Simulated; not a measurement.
# ClF$_{3}$Si···NH$_{3}$: what the fields show

Input

```
crystal:
  periodic: [false, false, false]
  atoms:
    - { symbol: Si, position_ang: [-1.254158, 0.061008, -0.179817] }
    - { symbol: "N", position_ang: [1.834105, -0.203496, 0.252156] }
    - { symbol: F, position_ang: [-0.570114, -0.481013, -1.518443] }
    - { symbol: F, position_ang: [-0.959061, -0.902303, 1.060985] }
    - { symbol: F, position_ang: [-2.832807, 0.013666, -0.422549] }
    - { symbol: H, position_ang: [1.52781, 0.743771, 0.462789] }
    - { symbol: Cl, position_ang: [-0.744388, 2.049991, 0.220912] }
    - { symbol: H, position_ang: [1.345398, -0.864998, 0.848255] }
    - { symbol: H, position_ang: [1.653215, -0.416527, -0.724486] }
basis:
  gaussian: { orbitals: def2-SVP }
hamiltonian:
  xc: b3lyp
relax:
  f_tol: 0.03
  max_steps: 50
output:
  orbitals: {}
```

Launched as:

```sh
dft run input.yaml --threads 2 --pin off --max-ram 3072MiB --backend cpu --events-out ev --progress --plain --runs-dir out
```

The fields are those of the run's last geometry, not of the input's.

Computed with an electronic-structure code, RKS B3LYP/def2-SVP.

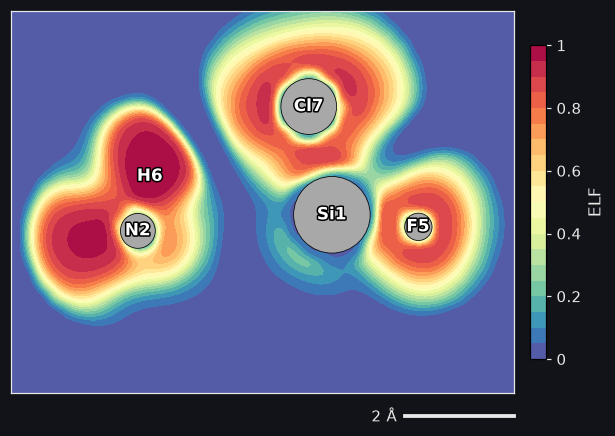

Figure 1. Electron localisation function on the plane of atoms F5, Si1 and Cl7. Grey discs cover the atomic cores.

Q: What do the fields say about this system?

A:
- Atoms in the plane: Si, N, F, H and Cl.
- Si1···N2 (3.56 Å): the ELF dips to about 0 between them; a weak contact between the two molecules.
- Si–F (1.60 Å): the ELF peaks at about 0.85 in the valence shell of F, 0.6 Å from its nucleus, and is about 0.35 at the midpoint.
- Si–Cl (2.02 Å): the ELF peaks at about 0.90 between the atoms; a polar covalent bond.
- N–H (1.02 Å): the ELF climbs to about 1 towards the hydrogen, as it does in any bond to H (a covalent bond by its length).
- The ELF also peaks beside F5, N2 and Cl7, away from the bonds: lone-pair regions.

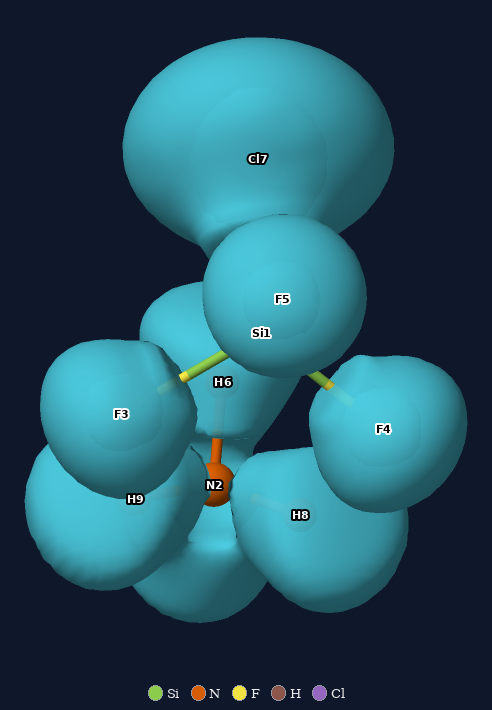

Figure 2. Isosurface of the electron localisation function at 0.75 (cyan), seen at an oblique angle. Only the valence region is drawn (cores and ρ < 0.01 e/Å³ removed).

Q: Identify the bonds, lone pairs and shells in this picture.

A: The ELF exceeds this value in one region on Cl in which the atom's valence shell and bonds are merged, three regions wrapped around F (its lone pairs, merged into a ring or cap) and one joined region spread over several atoms (H, N), in which their bonds and any lone pairs are merged.

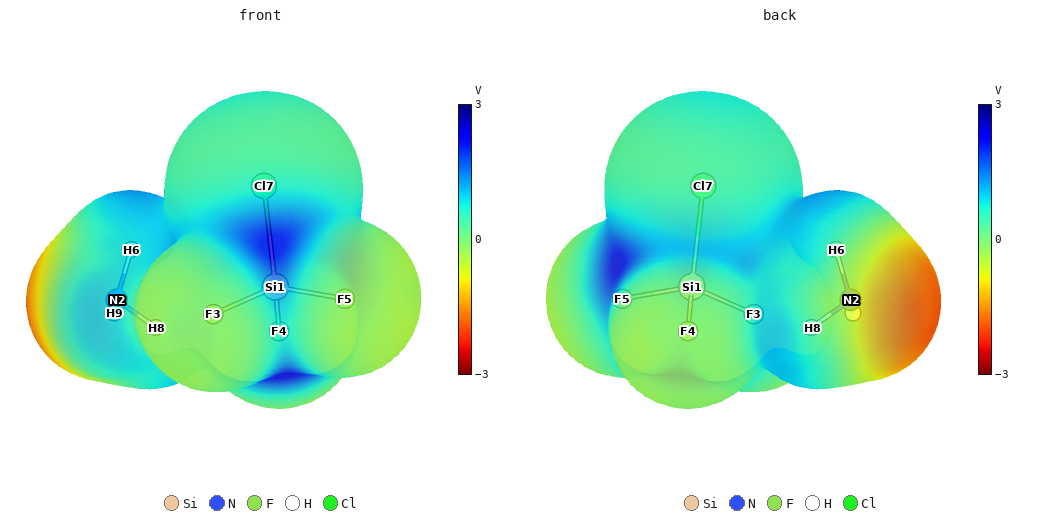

Figure 3. The electrostatic potential painted on the density surface at 0.002 e/bohr³, seen from the front and from behind; the colour scale runs from red (negative) to blue (positive).

Q: Where is the surface potential most negative and most positive?

A: The most negative region (about −2.0 V) lies over N2, the most positive (about +2.3 V) over Si1. N2 is a likely acceptor of a hydrogen bond.

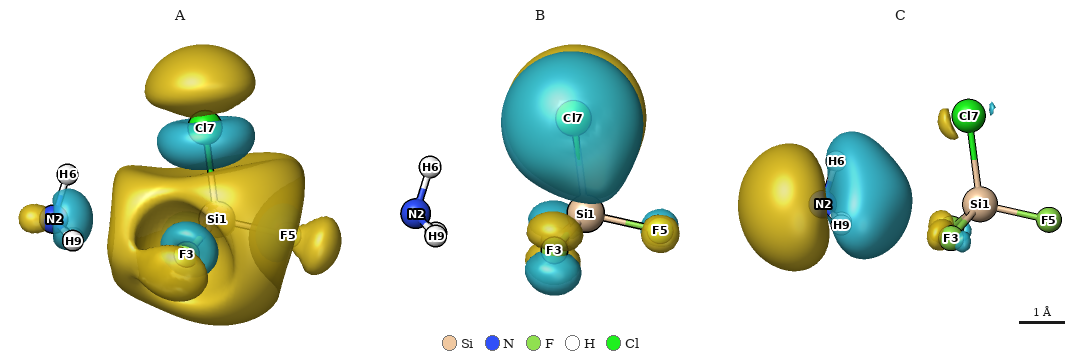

Figure 4. Three frontier orbitals at ±0.06 Å⁻³ᐟ² (yellow and cyan are the two phases), in no order.

Q: Which picture is the HOMO−1, the HOMO and the LUMO?

A: B is the HOMO−1 (−10.16 eV). Its weight (Hirshfeld) is mainly on Cl7 (about 85 %); largely a lone pair of Cl7. C is the HOMO (−7.06 eV). It lies mainly on N2 (about 80 %); largely a lone pair of N2. A is the LUMO (−0.20 eV). It lies mainly on Si1 (about 40 %), Cl7 (about 25 %), F3 (about 10 %), F4 (about 10 %) and F5 (about 10 %).

Q: What is the HOMO–LUMO gap?

A: 6.86 eV between the orbital energies.

The B3LYP/def2-SVP relaxation behind this (9 atoms in its input) needed 20 s of wall time on 2 threads of Intel Xeon Platinum 8175M (Skylake/Cascade Lake), with a peak memory of 0.27 GiB. The host was shared, so the time is rough. The program was a development build.
